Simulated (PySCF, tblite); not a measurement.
# C₄H₅N: protonation, NMR shifts, electronic excitations, part 2 of 4

tblite 0.8.0 and PySCF 2.14.0. Atoms count from 0. The steps go on from the part before.

## 11. Single point (C₄H₆N+, C1=CC[NH+]=C1): wB97X-D3(BJ)/def2-TZVP

Geometry: PBE0-D3(BJ)/def2-SVP.

Job settings and geometry (Å):

```
{"job": {"kind": "sp", "xc": "wB97X", "basis": "def2-TZVP", "d3": "d3bj", "grid": 2}, "charge": 1, "multiplicity": 1}
C     -0.044824    -1.100157     0.519072
C     -1.121728    -0.437283     0.022730
C     -0.672668     0.810942    -0.631701
N      0.758859     0.767271    -0.445948
C      1.108241    -0.310411     0.202839
H     -0.026185    -2.047660     1.056083
H     -2.167760    -0.744804     0.078219
H     -1.103896     1.717972    -0.167512
H      1.401744     1.483719    -0.778414
H      2.154660    -0.522447     0.440511
H     -0.930732     0.848762    -1.706915
```

The program printed:

```text
coarse grid: 9128 points
cycle   1  E = -210.6667580068  dE =  1.379e+00  |g| = 3.382e-01  |ddm| = 2.443e+00
cycle   2  E = -210.6940207520  dE = -2.726e-02  |g| = 2.303e-01  |ddm| = 4.822e-01
cycle   3  E = -210.7053939843  dE = -1.137e-02  |g| = 5.475e-02  |ddm| = 1.548e-01
cycle   4  E = -210.7059972623  dE = -6.033e-04  |g| = 2.585e-02  |ddm| = 7.464e-02
cycle   5  E = -210.7061336527  dE = -1.364e-04  |g| = 4.540e-03  |ddm| = 2.212e-02
cycle   6  E = -210.7061405038  dE = -6.851e-06  |g| = 1.321e-03  |ddm| = 7.365e-03
final grid: 88056 points
cycle   7  E = -210.6885214978  dE = -3.987e-05  |g| = 2.657e-03  |ddm| = 3.187e-02
cycle   8  E = -210.6885225997  dE = -1.102e-06  |g| = 1.985e-03  |ddm| = 3.387e-03
cycle   9  E = -210.6885234157  dE = -8.160e-07  |g| = 3.491e-04  |ddm| = 1.121e-03
cycle  10  E = -210.6885234543  dE = -3.854e-08  |g| = 2.273e-04  |ddm| = 3.843e-04
cycle  11  E = -210.6885234673  dE = -1.305e-08  |g| = 3.969e-05  |ddm| = 1.577e-04
cycle  12  E = -210.6885234686  dE = -1.311e-09  |g| = 2.034e-05  |ddm| = 7.501e-05
converged SCF energy = -210.6885234686
```

It took 7.8 s on 1 thread of Arm Neoverse V1, shared host; peak memory 0.63 GiB.

## 12. Geometry optimisation with GFN2-xTB

This step treats C4H6N+, `C1=C[NH+]=CC1`.

Job settings and geometry (Å):

```
{"job": {"kind": "relax", "xc": "GFN2-xTB", "basis": "xTB"}, "charge": 1, "multiplicity": 1}
C      0.007300    -1.121900     0.416200
C     -1.155100    -0.312000     0.082100
C     -0.660500     0.886200    -0.349500
N      0.684900     0.868400    -0.342100
C      1.106900    -0.362400     0.156900
H     -0.020900    -2.134000     0.801300
H     -2.189700    -0.599600     0.191000
H     -1.199400     1.786500    -0.691500
H      1.304000     1.602300    -0.604700
H      2.159000    -0.591800     0.251400
H     -0.015400    -1.567900    -0.546000
```

The program printed:

```text
step      E/eV     max force
  0    -382.20090    5.168
  1    -382.59894    1.964
  2    -382.75128    1.435
  3    -382.94098    1.320
  4    -383.00434    1.179
  5    -383.06198    0.731
  6    -383.09473    0.513
  7    -383.11977    0.504
  8    -383.14683    0.499
  9    -383.16525    0.471
 10    -383.18483    0.411
 11    -383.21364    0.462
 12    -383.24174    0.490
 13    -383.25675    0.319
 14    -383.26403    0.270
 15    -383.26946    0.203
 16    -383.27578    0.212
 17    -383.28366    0.259
 18    -383.29226    0.303
 19    -383.29945    0.247
 20    -383.30378    0.145
 21    -383.30565    0.097
 22    -383.30619    0.063
 23    -383.30637    0.034
 24    -383.30645    0.020
 25    -383.30651    0.022
 26    -383.30658    0.022
 27    -383.30662    0.013
 28    -383.30663    0.009
```

Relaxation path:

```csv
step,energy from step 0 (eV),largest force (eV/Å)
0,0.0000,5.1682
1,-0.3980,1.9645
2,-0.5504,1.4345
3,-0.7401,1.3203
4,-0.8034,1.1791
5,-0.8611,0.7308
6,-0.8938,0.5133
7,-0.9189,0.5042
8,-0.9459,0.4991
9,-0.9644,0.4709
10,-0.9839,0.4107
11,-1.0127,0.4620
12,-1.0408,0.4904
13,-1.0559,0.3192
14,-1.0631,0.2702
15,-1.0686,0.2028
16,-1.0749,0.2123
17,-1.0828,0.2593
18,-1.0914,0.3032
19,-1.0985,0.2469
20,-1.1029,0.1452
21,-1.1048,0.0969
22,-1.1053,0.0628
23,-1.1055,0.0339
24,-1.1055,0.0205
25,-1.1056,0.0222
26,-1.1057,0.0219
27,-1.1057,0.0127
28,-1.1057,0.0087
```

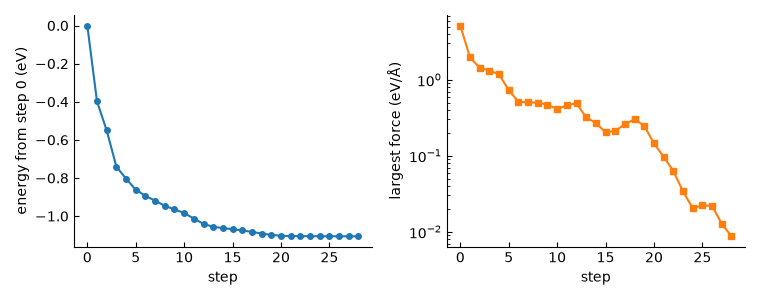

Energy and force, step by step.

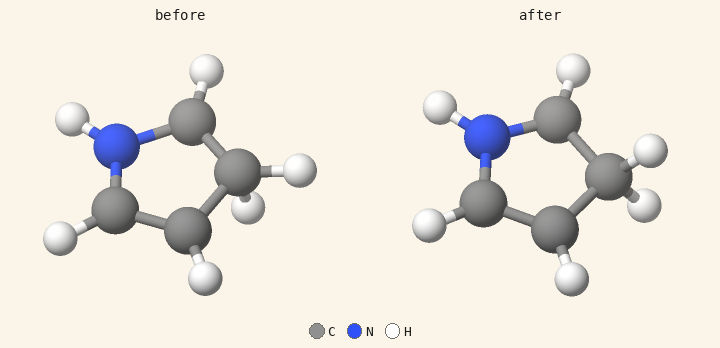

Before and after, at one scale.

Distances of close pairs at the start and the end, largest changes first:

| bond | before (Å) | after (Å) | change (Å) |
| --- | --- | --- | --- |
| C0–C4 | 1.361 | 1.465 | +0.103 |
| N3–C4 | 1.394 | 1.298 | -0.095 |
| C2–N3 | 1.346 | 1.389 | +0.044 |
| C0–H10 | 1.061 | 1.096 | +0.036 |
| C2–H7 | 1.104 | 1.073 | -0.031 |
| C0–C1 | 1.456 | 1.483 | +0.027 |
| C1–C2 | 1.366 | 1.344 | -0.023 |
| N3–H8 | 0.995 | 1.016 | +0.021 |

The next job starts from the end point, and lists it.

## 13. Vibrational analysis with GFN2-xTB

Job settings and geometry (Å):

```
{"job": {"kind": "ir", "xc": "GFN2-xTB", "basis": "xTB"}, "charge": 1, "multiplicity": 1}
C     -0.018491    -1.222779     0.163965
C     -1.168554    -0.309319    -0.039653
C     -0.681318     0.918470    -0.285316
N      0.706647     0.862957    -0.253639
C      1.135550    -0.336028    -0.001705
H     -0.027729    -1.713828     1.144209
H     -2.198111    -0.605533     0.006719
H     -1.189436     1.842613    -0.482203
H      1.292400     1.678334    -0.411616
H      2.176936    -0.599940     0.066781
H     -0.006762    -2.061231    -0.542530
```

The program printed:

```text
mode    cm-1     km/mol
  1     330.5     49.05
  2     534.0      1.20
  3     689.2    114.39
  4     772.7      0.91
  5     800.2      0.83
  6     821.7      1.58
  7     834.2     41.92
  8     850.1     12.88
  9     873.2      0.96
 10     971.6      0.86
 11     990.1     47.13
 12     999.7     46.46
 13    1083.2      2.24
 14    1093.8      7.35
 15    1133.4      7.91
 16    1187.1      4.11
 17    1258.7    155.81
 18    1273.5     53.69
 19    1326.5      7.63
 20    1499.6     34.89
 21    1589.6     23.29
 22    2910.4     42.01
 23    2956.8     49.36
 24    3126.9     30.07
 25    3166.4     18.06
 26    3182.1     11.98
 27    3356.4    114.87
ZPE 236.928  H(298)-E 250.478  G(298)-E 166.985 kJ/mol  S 280.03 J/(mol K)
```

Which atoms move in the most intense modes:

| cm⁻¹ | km/mol | atoms |
| --- | --- | --- |
| 330 | 49.0 | H5 31 %, H10 31 %, C1 11 %, C4 11 % |
| 689 | 114.4 | H9 30 %, C0 21 % |
| 990 | 47.1 | H6 34 %, H9 24 %, C0 14 % |
| 1000 | 46.5 | H10 31 %, H5 31 % |
| 1259 | 155.8 | H10 34 %, H5 34 %, C0 14 % |
| 1274 | 53.7 | C0 31 %, H10 15 %, H5 15 %, C1 14 % |
| 2957 | 49.4 | H5 48 %, H10 47 % |
| 3356 | 114.9 | H8 93 % |

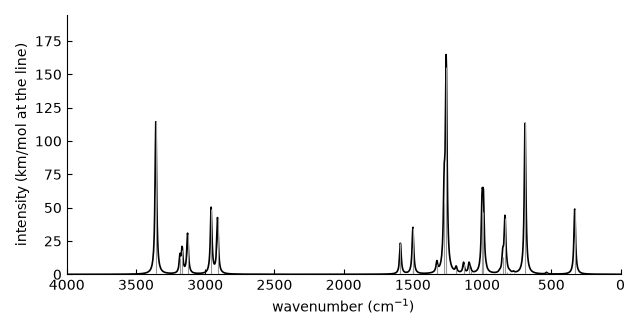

The infrared spectrum from these modes, unscaled. Lines are broadened to a width of 14 cm⁻¹ (Lorentzian).

## 14. Optimising the geometry at PBE0-D3(BJ)/def2-SVP

This step treats C₄H₆N+, `C1=C[NH+]=CC1`.

The job, as its differences from that of step 13:

```diff
@@ -1,2 +1,2 @@
-{"job": {"kind": "ir", "xc": "GFN2-xTB", "basis": "xTB"}, "charge": 1, "multiplicity": 1}
+{"job": {"xc": "PBE0", "basis": "def2-SVP", "d3": "d3bj", "grid": 1, "kind": "geom"}, "charge": 1, "multiplicity": 1}
 C     -0.018491    -1.222779     0.163965
```

The program printed:

```text
step   0  E = -210.11579705  max force = 0.016054
step   1  E = -210.11744491  max force = 0.003089
step   2  E = -210.11746790  max force = 0.000117
step   3  E = -210.11746938  max force = 0.000061
optimisation converged
```

Run time: 11 s. Hardware: 1 thread of Arm Neoverse V1, shared host.

Relaxation path:

```
step  energy from step 0 (eV)  largest force component (eV/Å)
   0                   0.0000                          0.8255
   1                  -0.0448                          0.1588
   2                  -0.0455                          0.0060
   3                  -0.0455                          0.0031
```

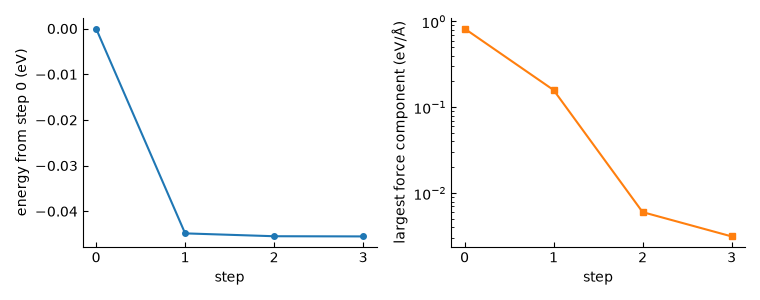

Energy and force, step by step.

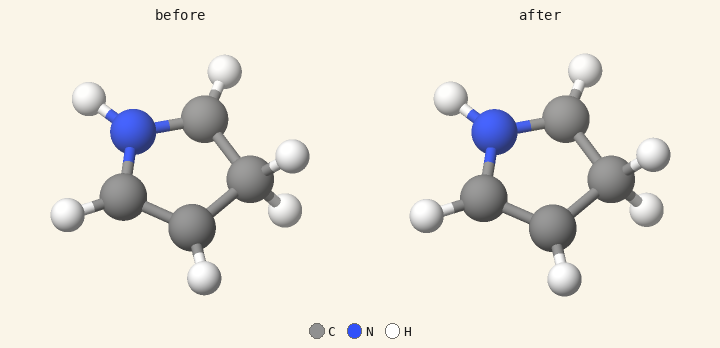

The geometry before (left) and after (right).

Close pairs (by a distance rule), those that changed most:

| bond | before (Å) | after (Å) | change (Å) |
| --- | --- | --- | --- |
| C2–N3 | 1.389 | 1.416 | +0.026 |
| C1–H6 | 1.072 | 1.089 | +0.017 |
| C4–H9 | 1.076 | 1.092 | +0.016 |
| C2–H7 | 1.073 | 1.089 | +0.016 |
| C0–H10 | 1.096 | 1.109 | +0.013 |
| C0–H5 | 1.096 | 1.109 | +0.013 |
| C0–C4 | 1.465 | 1.471 | +0.006 |
| N3–H8 | 1.016 | 1.022 | +0.005 |

The final coordinates are the input of the step that follows.

| at the end point | value |
| --- | --- |
| point group (found at 0.08 Å tolerance) | Cs |
| rotational constants (GHz, main isotopes) | 8.600, 8.377, 4.356 |

## 15. Harmonic vibrations (C₄H₆N+, C1=C[NH+]=CC1): PBE0-D3(BJ)/def2-SVP

Job settings and geometry (Å):

```
{"job": {"xc": "PBE0", "basis": "def2-SVP", "d3": "d3bj", "grid": 2, "kind": "hessian"}, "charge": 1, "multiplicity": 1}
C     -0.028013    -1.222659     0.175829
C     -1.181867    -0.307664    -0.035690
C     -0.702519     0.920521    -0.296902
N      0.711198     0.851206    -0.265161
C      1.139027    -0.345325    -0.000042
H     -0.014733    -1.707123     1.173533
H     -2.231180    -0.596026     0.014353
H     -1.198274     1.866642    -0.507447
H      1.319058     1.655210    -0.432213
H      2.201305    -0.591623     0.066317
H      0.005850    -2.072404    -0.536542
```

The program printed:

```text
coarse grid: 9128 points
cycle   1  E = -210.0638554268  dE =  1.066e+00  |g| = 2.962e-01  |ddm| = 3.443e+00
cycle   2  E = -210.0343001387  dE =  2.956e-02  |g| = 4.514e-01  |ddm| = 8.505e-01
cycle   3  E = -210.0904797923  dE = -5.618e-02  |g| = 4.042e-02  |ddm| = 4.847e-01
cycle   4  E = -210.0907545037  dE = -2.747e-04  |g| = 2.532e-02  |ddm| = 5.479e-02
cycle   5  E = -210.0909027035  dE = -1.482e-04  |g| = 4.247e-03  |ddm| = 2.306e-02
cycle   6  E = -210.0909070885  dE = -4.385e-06  |g| = 1.146e-03  |ddm| = 5.350e-03
final grid: 88056 points
cycle   7  E = -210.1174820303  dE = -2.040e-05  |g| = 5.718e-03  |ddm| = 2.033e-02
cycle   8  E = -210.1174772659  dE =  4.764e-06  |g| = 7.463e-03  |ddm| = 1.133e-02
cycle   9  E = -210.1174902131  dE = -1.295e-05  |g| = 1.412e-03  |ddm| = 6.715e-03
cycle  10  E = -210.1174906972  dE = -4.842e-07  |g| = 2.160e-04  |ddm| = 1.329e-03
cycle  11  E = -210.1174907069  dE = -9.645e-09  |g| = 5.870e-05  |ddm| = 1.892e-04
cycle  12  E = -210.1174907074  dE = -5.085e-10  |g| = 3.197e-05  |ddm| = 6.791e-05
cycle  13  E = -210.1174907077  dE = -2.782e-10  |g| = 5.194e-06  |ddm| = 3.524e-05
cycle  14  E = -210.1174907077  dE = -6.594e-12  |g| = 1.580e-06  |ddm| = 5.568e-06
converged SCF energy = -210.1174907077

mode    cm-1
  1     304.5
  2     557.0
  3     680.9
  4     757.5
  5     846.1
  6     867.5
  7     881.9
  8     943.8
  9     970.5
 10     976.8
 11     993.8
 12    1057.9
 13    1112.6
 14    1126.3
 15    1214.7
 16    1281.9
 17    1298.1
 18    1356.8
 19    1481.1
 20    1596.5
 21    1698.2
 22    3044.5
 23    3080.1
 24    3266.2
 25    3282.4
 26    3303.8
 27    3580.6
ZPE 248.594  H(298)-E 261.913  G(298)-E 178.613 kJ/mol  S 279.39 J/(mol K)
```

Wall time 1.9 min (1 thread of Arm Neoverse V1, shared host); peak memory 1.4 GiB.

Zero-point energy 248.59 kJ/mol (xTB gave 236.93).

## 16. Single point (C4H6N+, C1=C[NH+]=CC1): wB97X-D3(BJ)/def2-TZVP

Geometry: PBE0-D3(BJ)/def2-SVP.

The job, as its differences from that of step 15:

```diff
@@ -1,2 +1,2 @@
-{"job": {"xc": "PBE0", "basis": "def2-SVP", "d3": "d3bj", "grid": 2, "kind": "hessian"}, "charge": 1, "multiplicity": 1}
+{"job": {"kind": "sp", "xc": "wB97X", "basis": "def2-TZVP", "d3": "d3bj", "grid": 2}, "charge": 1, "multiplicity": 1}
 C     -0.028013    -1.222659     0.175829
```

The program printed:

```text
coarse grid: 9128 points
cycle   1  E = -210.6505714278  dE =  1.411e+00  |g| = 3.741e-01  |ddm| = 2.455e+00
cycle   2  E = -210.6771779246  dE = -2.661e-02  |g| = 2.954e-01  |ddm| = 5.539e-01
cycle   3  E = -210.6965307691  dE = -1.935e-02  |g| = 5.234e-02  |ddm| = 1.861e-01
cycle   4  E = -210.6971625370  dE = -6.318e-04  |g| = 2.484e-02  |ddm| = 7.829e-02
cycle   5  E = -210.6973041696  dE = -1.416e-04  |g| = 6.170e-03  |ddm| = 2.115e-02
cycle   6  E = -210.6973163329  dE = -1.216e-05  |g| = 1.904e-03  |ddm| = 8.739e-03
cycle   7  E = -210.6973181237  dE = -1.791e-06  |g| = 1.017e-03  |ddm| = 2.729e-03
final grid: 88056 points
cycle   8  E = -210.6796846226  dE = -4.106e-05  |g| = 2.049e-03  |ddm| = 3.592e-02
cycle   9  E = -210.6796854500  dE = -8.274e-07  |g| = 1.045e-03  |ddm| = 3.171e-03
cycle  10  E = -210.6796856774  dE = -2.274e-07  |g| = 3.022e-04  |ddm| = 7.765e-04
cycle  11  E = -210.6796857026  dE = -2.524e-08  |g| = 1.200e-04  |ddm| = 3.015e-04
cycle  12  E = -210.6796857059  dE = -3.260e-09  |g| = 2.813e-05  |ddm| = 9.056e-05
converged SCF energy = -210.6796857059
```

Wall time 7.3 s (1 thread of Arm Neoverse V1, shared host); peak memory 0.63 GiB.

## 17. Relaxing the molecule with GFN2-xTB

This step treats C₄H₆N+, `C1=C[NH2+]C=C1`.

Job settings and geometry (Å):

```
{"job": {"kind": "relax", "xc": "GFN2-xTB", "basis": "xTB"}, "charge": 1, "multiplicity": 1}
C      0.007300    -1.121900     0.416200
C     -1.155100    -0.312000     0.082100
C     -0.660500     0.886200    -0.349500
N      0.684900     0.868400    -0.342100
C      1.106900    -0.362400     0.156900
H     -0.020900    -2.134000     0.801300
H     -2.189700    -0.599600     0.191000
H     -1.199400     1.786500    -0.691500
H      1.304000     1.602300    -0.604700
H      2.159000    -0.591800     0.251400
H      0.681000     0.410100    -1.270900
```

The program printed:

```text
step      E/eV     max force
  0    -381.15030    5.103
  1    -381.56560    1.806
  2    -381.72467    1.707
  3    -381.85223    1.105
  4    -381.94369    1.257
  5    -382.02726    0.963
  6    -382.08724    0.802
  7    -382.13473    0.817
  8    -382.18593    0.555
  9    -382.22958    0.382
 10    -382.25563    0.451
 11    -382.27881    0.428
 12    -382.30277    0.437
 13    -382.31713    0.334
 14    -382.32649    0.265
 15    -382.33429    0.225
 16    -382.34458    0.255
 17    -382.35699    0.346
 18    -382.36819    0.281
 19    -382.37670    0.198
 20    -382.38198    0.156
 21    -382.38463    0.099
 22    -382.38533    0.043
 23    -382.38557    0.042
 24    -382.38573    0.043
 25    -382.38594    0.039
 26    -382.38609    0.028
 27    -382.38616    0.012
 28    -382.38617    0.007
```

The steps of the relaxation:

```csv
step,energy from step 0 (eV),largest force (eV/Å)
0,0.0000,5.1035
1,-0.4153,1.8060
2,-0.5744,1.7072
3,-0.7019,1.1051
4,-0.7934,1.2572
5,-0.8770,0.9631
6,-0.9369,0.8018
7,-0.9844,0.8168
8,-1.0356,0.5550
9,-1.0793,0.3817
10,-1.1053,0.4510
11,-1.1285,0.4280
12,-1.1525,0.4373
13,-1.1668,0.3343
14,-1.1762,0.2650
15,-1.1840,0.2245
16,-1.1943,0.2551
17,-1.2067,0.3459
18,-1.2179,0.2810
19,-1.2264,0.1977
20,-1.2317,0.1558
21,-1.2343,0.0989
22,-1.2350,0.0433
23,-1.2353,0.0419
24,-1.2354,0.0432
25,-1.2356,0.0388
26,-1.2358,0.0285
27,-1.2359,0.0121
28,-1.2359,0.0073
```

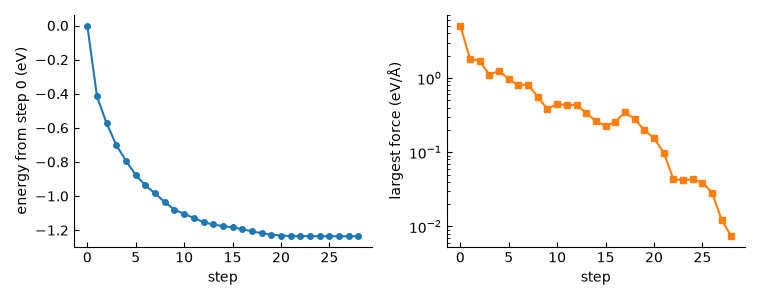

Energy and largest force along the relaxation.

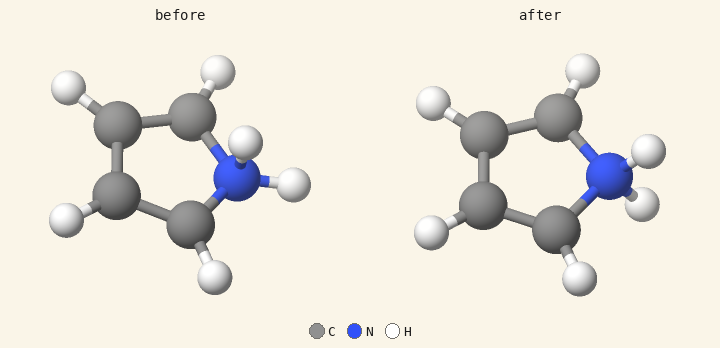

The geometry before (left) and after (right).

Close pairs (by a distance rule), those that changed most:

```
 bond  before (Å)  after (Å)  change (Å)
C2–N3       1.346      1.462      +0.117
N3–C4       1.394      1.462      +0.069
N3–H8       0.995      1.031      +0.036
C1–C2       1.366      1.335      -0.032
C2–H7       1.104      1.073      -0.031
C0–C4       1.361      1.335      -0.027
C0–H5       1.083      1.073      -0.010
C4–H9       1.081      1.073      -0.008
```

The end geometry stands in the next job.

## 18. Infrared spectrum with GFN2-xTB

Job settings and geometry (Å):

```
{"job": {"kind": "ir", "xc": "GFN2-xTB", "basis": "xTB"}, "charge": 1, "multiplicity": 1}
C     -0.002577    -1.100462     0.494412
C     -1.158351    -0.284427     0.165406
C     -0.739873     0.815635    -0.464065
N      0.717181     0.777951    -0.581505
C      1.096380    -0.481184     0.058141
H     -0.049069    -2.043469     1.004169
H     -2.172915    -0.543973     0.399040
H     -1.280590     1.652242    -0.861815
H      1.156334     1.586183    -0.115619
H      2.131681    -0.757080     0.108890
H      1.019236     0.810294    -1.566957
```

The program printed:

```text
mode    cm-1     km/mol
  1     359.3     42.78
  2     519.0      0.00
  3     717.4    114.74
  4     751.4      0.00
  5     771.2      0.23
  6     779.4      2.11
  7     836.8      0.08
  8     889.1      0.00
  9     901.0      4.60
 10     935.6     38.79
 11     984.5     23.63
 12     996.6      0.00
 13    1035.4      0.57
 14    1088.3      0.01
 15    1096.7      5.41
 16    1155.9     50.11
 17    1182.6     80.27
 18    1284.8      1.86
 19    1385.2    136.70
 20    1546.7     11.52
 21    1633.6      1.73
 22    3160.4      1.86
 23    3162.9     90.60
 24    3162.9     35.93
 25    3174.1     24.45
 26    3179.2     44.24
 27    3186.4     62.08
ZPE 238.515  H(298)-E 252.061  G(298)-E 170.287 kJ/mol  S 274.27 J/(mol K)
```

The strongest bands and the atoms that carry them (share of the mass-weighted mode):

| cm⁻¹ | km/mol | atoms |
| --- | --- | --- |
| 359 | 42.8 | H8 23 %, H10 23 %, C2 15 %, C4 15 % |
| 717 | 114.7 | H7 26 %, H9 26 %, H8 12 %, H10 11 % |
| 1156 | 50.1 | H6 18 %, H5 18 %, N3 14 %, C2 11 % |
| 1183 | 80.3 | N3 20 %, H10 18 %, H8 18 %, H9 13 % |
| 1385 | 136.7 | H10 46 %, H8 46 % |
| 3163 | 90.6 | H10 45 %, H8 38 % |
| 3179 | 44.2 | H6 22 %, H5 22 %, H7 13 %, H9 13 % |
| 3186 | 62.1 | H8 39 %, H10 35 % |

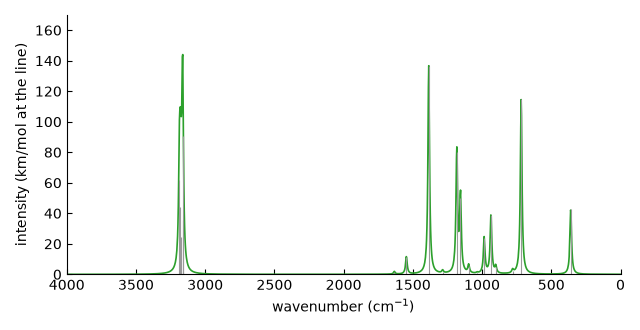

The infrared spectrum from these modes, unscaled. Lines are broadened to a width of 14 cm⁻¹ (Lorentzian).

(Continued in part 3 of 4.)
